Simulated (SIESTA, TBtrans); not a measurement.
**Transport through dicyanobenzene between adatoms on two Au(111) faces, 3 x 3 cell**

Which level of theory is enough for the transmission of dicyanobenzene between adatoms on two Au(111) faces, 3 x 3 cell? The current runs along the third cell vector; the first and last atoms are layers of the leads.

Main program and level: SIESTA 5.4.2 and TBtrans 5.4.2; PBE, numerical atomic orbitals (DZP), PseudoDojo norm-conserving files converted to PSML; other levels are named step by step, in the first sound run; inputs show where later runs differ.

## Step 1: Set-up

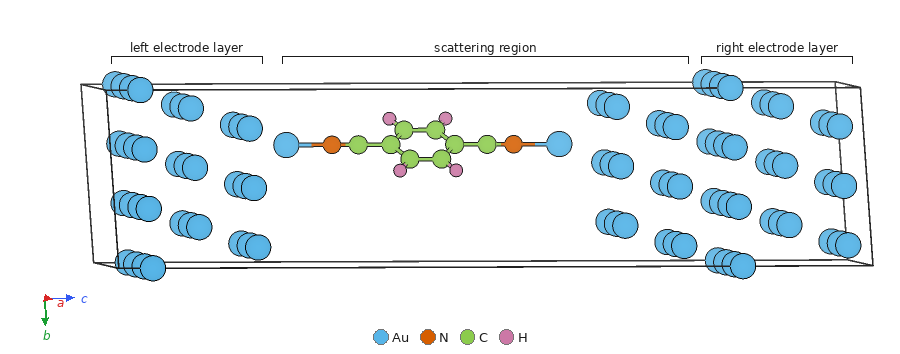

Start, viewed from the side, with the c axis across the page; gold blue, nitrogen orange, carbon green, hydrogen pink. Some periodic images of atoms are drawn too.

The cell holds 88 atoms: 74 Au, 2 N, 8 C and 4 H. Its edges and angles: a = 8.846 Å, b = 8.846 Å, c = 33.200 Å, α = 90.0°, β = 90.0°, γ = 60.0°. Regions: left electrode layer, 27 atoms (27 Au); scattering region, 34 atoms (20 Au, 2 N, 8 C and 4 H); right electrode layer, 27 atoms (27 Au). The structure's axis is c.

As a file:

```xyz
88
Lattice="8.8459 0.0000 0.0000 4.4230 7.6608 0.0000 0.0000 0.0000 33.2003" Properties=species:S:1:pos:R:3 pbc="T T T"
Au    0.0000    0.0000    1.2038
Au    1.4743    2.5536    1.2038
Au    2.9486    5.1072    1.2038
Au    2.9486    0.0000    1.2038
Au    4.4230    2.5536    1.2038
Au    5.8973    5.1072    1.2038
Au    5.8973    0.0000    1.2038
Au    7.3716    2.5536    1.2038
Au    8.8459    5.1072    1.2038
Au    1.4743    0.8512    3.6113
Au    2.9486    3.4048    3.6113
Au    4.4230    5.9584    3.6113
Au    4.4230    0.8512    3.6113
Au    5.8973    3.4048    3.6113
Au    7.3716    5.9584    3.6113
Au    7.3716    0.8512    3.6113
Au    8.8459    3.4048    3.6113
Au   10.3202    5.9584    3.6113
Au    2.9486    1.7024    6.0189
Au    4.4230    4.2560    6.0189
Au    5.8973    6.8096    6.0189
Au    5.8973    1.7024    6.0189
Au    7.3716    4.2560    6.0189
Au    8.8459    6.8096    6.0189
Au    8.8459    1.7024    6.0189
Au   10.3202    4.2560    6.0189
Au   11.7945    6.8096    6.0189
Au    4.4230    2.5536    8.1857
N     4.4230    2.5536   10.1957
C     4.4229    2.5536   11.3560
C     4.4229    2.5536   12.7901
H     6.2927    3.6332   12.9585
H     2.5532    1.4740   12.9585
C     3.3750    1.9485   13.4932
C     5.4709    3.1587   13.4932
C     3.3750    1.9485   14.8921
C     5.4709    3.1586   14.8921
H     2.5532    1.4741   15.4268
H     6.2927    3.6331   15.4268
C     4.4230    2.5536   15.5951
C     4.4230    2.5536   17.0293
N     4.4230    2.5536   18.1896
Au    4.4230    2.5536   20.1996
Au    1.4743    0.8512   22.3664
Au    2.9486    3.4048   22.3664
Au    4.4230    5.9584   22.3664
Au    4.4230    0.8512   22.3664
Au    5.8973    3.4048   22.3664
Au    7.3716    5.9584   22.3664
Au    7.3716    0.8512   22.3664
Au    8.8459    3.4048   22.3664
Au   10.3202    5.9584   22.3664
Au    2.9486    1.7024   24.7739
Au    4.4230    4.2560   24.7739
Au    5.8973    6.8096   24.7739
Au    5.8973    1.7024   24.7739
Au    7.3716    4.2560   24.7739
Au    8.8459    6.8096   24.7739
Au    8.8459    1.7024   24.7739
Au   10.3202    4.2560   24.7739
Au   11.7945    6.8096   24.7739
Au    0.0000    0.0000   27.1815
Au    1.4743    2.5536   27.1815
Au    2.9486    5.1072   27.1815
Au    2.9486    0.0000   27.1815
Au    4.4230    2.5536   27.1815
Au    5.8973    5.1072   27.1815
Au    5.8973    0.0000   27.1815
Au    7.3716    2.5536   27.1815
Au    8.8459    5.1072   27.1815
Au    1.4743    0.8512   29.5890
Au    2.9486    3.4048   29.5890
Au    4.4230    5.9584   29.5890
Au    4.4230    0.8512   29.5890
Au    5.8973    3.4048   29.5890
Au    7.3716    5.9584   29.5890
Au    7.3716    0.8512   29.5890
Au    8.8459    3.4048   29.5890
Au   10.3202    5.9584   29.5890
Au    2.9486    1.7024   31.9966
Au    4.4230    4.2560   31.9966
Au    5.8973    6.8096   31.9966
Au    5.8973    1.7024   31.9966
Au    7.3716    4.2560   31.9966
Au    8.8459    6.8096   31.9966
Au    8.8459    1.7024   31.9966
Au   10.3202    4.2560   31.9966
Au   11.7945    6.8096   31.9966
```

## Step 2: The electrode

The half-infinite leads enter through self-energies, which come from the Hamiltonian of one bulk principal layer. This run also gives the lead's Fermi level, to which the junction is matched.

ELEC.fdf

```
SystemLabel ELEC
NumberOfAtoms 27
NumberOfSpecies 4
%block ChemicalSpeciesLabel
  1 79 Au
  2 7 N
  3 6 C
  4 1 H
%endblock ChemicalSpeciesLabel
LatticeConstant 1.0 Ang
%block LatticeVectors
  8.845906 0.000000 0.000000
  4.422953 7.660779 0.000000
  0.000000 0.000000 7.222652
%endblock LatticeVectors
AtomicCoordinatesFormat Ang
%block AtomicCoordinatesAndAtomicSpecies
  0.000000 0.000000 1.203775 1
  1.474318 2.553593 1.203775 1
  2.948635 5.107186 1.203775 1
  2.948635 0.000000 1.203775 1
  4.422953 2.553593 1.203775 1
  5.897271 5.107186 1.203775 1
  5.897271 0.000000 1.203775 1
  7.371588 2.553593 1.203775 1
  8.845906 5.107186 1.203775 1
  1.474318 0.851198 3.611326 1
  2.948635 3.404791 3.611326 1
  4.422953 5.958384 3.611326 1
  4.422953 0.851198 3.611326 1
  5.897271 3.404791 3.611326 1
  7.371588 5.958384 3.611326 1
  7.371588 0.851198 3.611326 1
  8.845906 3.404791 3.611326 1
  10.320223 5.958384 3.611326 1
  2.948635 1.702395 6.018877 1
  4.422953 4.255988 6.018877 1
  5.897271 6.809581 6.018877 1
  5.897271 1.702395 6.018877 1
  7.371588 4.255988 6.018877 1
  8.845906 6.809581 6.018877 1
  8.845906 1.702395 6.018877 1
  10.320223 4.255988 6.018877 1
  11.794541 6.809581 6.018877 1
%endblock AtomicCoordinatesAndAtomicSpecies
XC.Functional GGA
XC.Authors PBE
PAO.BasisSize DZP
PAO.EnergyShift 0.01 Ry
PAO.SplitNorm 0.15
Mesh.Cutoff 300 Ry
ElectronicTemperature 300 K
Spin non-polarized
MaxSCFIterations 200
SCF.MustConverge true
SCF.DM.Tolerance 0.0001
SCF.H.Tolerance 0.001 eV
SCF.Mixer.Method Pulay
SCF.Mixer.Weight 0.05
SCF.Mixer.History 10
WriteMullikenPop 1
%block kgrid.MonkhorstPack
  4 0 0 0.0
  0 4 0 0.0
  0 0 14 0.0
%endblock kgrid.MonkhorstPack
Diag.ParallelOverK true
TS.HS.Save true
TS.DE.Save true
```

On the command line:

```bash
OMP_NUM_THREADS=1 mpirun -n 4 siesta ELEC.fdf > dzp.lead.out
```

Output:

```text
[set-up: chosen lines alone; mixer, timer, moment and ruler lines and repeats of a warning are left out throughout]
                           *  WELCOME TO SIESTA  *
reinit: Reading from file ELEC.fdf
reinit: System Label: ELEC
Semicore shell(s) with  8 electrons included in the valence for Au
%block PAO.Basis                 # Define Basis set
# WARNING: This information might be incomplete!
Au                    5                    # Species label, number of l-shells
 n=5   0   1                         # n, l, Nzeta
   2.437
   1.000
 n=6   0   2                         # n, l, Nzeta
   6.130      4.444
   1.000      1.000
 n=5   1   1                         # n, l, Nzeta
   2.867
   1.000
 n=6   1   1                         # n, l, Nzeta
   6.130
   1.000
 n=5   2   2                         # n, l, Nzeta
   4.668      3.122
   1.000      1.000
N                     2                    # Species label, number of l-shells
 n=2   0   2                         # n, l, Nzeta
   3.944      2.617
   1.000      1.000
 n=2   1   2 P   1                   # n, l, Nzeta, Polarization, NzetaPol
   4.781      3.167
   1.000      1.000
C                     2                    # Species label, number of l-shells
 n=2   0   2                         # n, l, Nzeta
   4.484      3.048
   1.000      1.000
 n=2   1   2 P   1                   # n, l, Nzeta, Polarization, NzetaPol
   5.436      3.692
   1.000      1.000
H                     1                    # Species label, number of l-shells
 n=1   0   2 P   1                   # n, l, Nzeta, Polarization, NzetaPol
   5.233      3.529
   1.000      1.000
%endblock PAO.Basis
siesta: System type = bulk
initatomlists: Number of atoms, orbitals, and projectors:     27   513   675
redata: Spin configuration                          = none
redata: Mesh Cutoff                                 =   300.0000 Ry
redata: Max. number of SCF Iter                     =      200
Total number of electrons:   513.000000
siesta: k-grid: Number of k-points = 124
Attempting to read DM from file... Failed...
InitMesh: MESH = 80 x 80 x 80 = 512000
InitMesh: Mesh cutoff (required, used) =   300.000   301.395 Ry
[...]
iscf     Eharris(eV)        E_KS(eV)     FreeEng(eV)     dDmax    Ef(eV) dHmax(eV)
   scf:    1  -108627.005085  -108759.407909  -108759.448964  1.796324  0.653290 11.994354
   scf:    2  -108798.777836  -108779.452378  -108779.488144  0.102115  0.378191 10.612743
   scf:    3  -108880.735139  -108849.945371  -108849.964465  0.660068 -1.448376  0.142286
   scf:    4  -108849.634711  -108849.823436  -108849.842462  0.023311 -1.532359  0.323848
   scf:    5  -108850.010333  -108849.955960  -108849.975327  0.023031 -1.576852  0.017772
   scf:    6  -108849.952146  -108849.954260  -108849.973635  0.001947 -1.564589  0.047842
   scf:    7  -108849.957882  -108849.956253  -108849.975537  0.001714 -1.565677  0.022636
   scf:    8  -108849.956871  -108849.956821  -108849.976017  0.002045 -1.568206  0.010495
mix: Pulay -- inversion failed, > SVD [rank/size] 3 / 7
   scf:    9  -108849.956893  -108849.956868  -108849.976076  0.000442 -1.566187  0.001778
   scf:   10  -108849.956864  -108849.956866  -108849.976079  0.000090 -1.566223  0.000473
SCF Convergence by DM+H criterion
max |DM_out - DM_in|         :     0.0000899296
max |H_out - H_in|      (eV) :     0.0004730190
SCF cycle converged after 10 iterations
[...]
siesta: E_KS(eV) =          -108849.9569
[...]
Max    0.017453    constrained
[...]
siesta: Final energy (eV):
siesta:  Band Struct. =  -16898.982549
siesta:       Kinetic =   31191.780470
siesta:       Hartree =   19979.681488
siesta:         Edftu =       0.000000
siesta:       Eso     =       0.000000
siesta:    Ext. field =       0.000000
siesta:         Exch. =  -18010.371969
siesta:         Corr. =   -1113.691169
siesta:     Bulk bias =       0.000000
siesta:   Exch.-corr. =  -19124.063138
siesta:  Ion-electron =  -74327.798215
siesta:       Ion-ion =  -66569.557471
siesta:       Ekinion =       0.000000
siesta: D3 dispersion =       0.000000
siesta:         Total = -108849.956866
siesta:         Fermi =      -1.566223
[...]
WARNING: BASIS_ENTHALPY and BASIS_HARRIS_ENTHALPY files are deprecated. They will be removed in future releases.
[...]
Mulliken Atomic Populations:
Atom #   charge [q] valence [e]  Species
     1    -0.000243   19.000243  Au
     2     0.000006   18.999994  Au
     3     0.000006   18.999994  Au
     4     0.000006   18.999994  Au
     5     0.000020   18.999980  Au
     6     0.000006   18.999994  Au
     7     0.000006   18.999994  Au
     8     0.000006   18.999994  Au
     9    -0.000070   19.000070  Au
    10     0.000094   18.999906  Au
    11     0.000011   18.999989  Au
    12     0.000094   18.999906  Au
    13     0.000011   18.999989  Au
    14     0.000011   18.999989  Au
    15     0.000065   18.999935  Au
    16     0.000094   18.999906  Au
    17     0.000065   18.999935  Au
    18     0.000065   18.999935  Au
    19    -0.000007   19.000007  Au
    20    -0.000007   19.000007  Au
    21    -0.000100   19.000100  Au
    22    -0.000007   19.000007  Au
    23     0.000023   18.999977  Au
    24     0.000023   18.999977  Au
    25    -0.000100   19.000100  Au
    26     0.000022   18.999978  Au
    27    -0.000100   19.000100  Au
--------------------
 Total     0.000000
[...]
Job completed
Job completed
```

Elapsed: 3.2 min, on 4 MPI ranks of Arm Neoverse V1, shared host; peak memory 1.1 GiB.

This step gave:

* free energy: -108849.9761 eV
* Fermi energy: -1.566 eV
* orbitals: 513
* largest coupling past the next principal layer: 0 eV

SIESTA lists orbital radii in bohr. The longest on the lead's atoms, 6.13 bohr, is 3.24 Å, so two such orbitals overlap up to 6.49 Å; the nearest atoms of layers two apart are 9.78 Å apart. The projectors of the pseudopotentials let the Hamiltonian reach a little farther than the overlap.

The open system couples each principal layer to its neighbours alone. The stored Hamiltonian has no element past the next layer.

(Continued in part 2 of 3.)

[Logs are printed without paths, hosts, clocks, repeated set-up lines and the standing remarks that a program may print on its own settings, such as how far it seeks lower states.]

[Hosts, paths, dates, database ids (printed as entryN), source tags and the programs' standing remarks are cut or masked in the printed files.]

[The hand estimate by Mott's formula is printed only where it lies within 25 % of the full integral.]
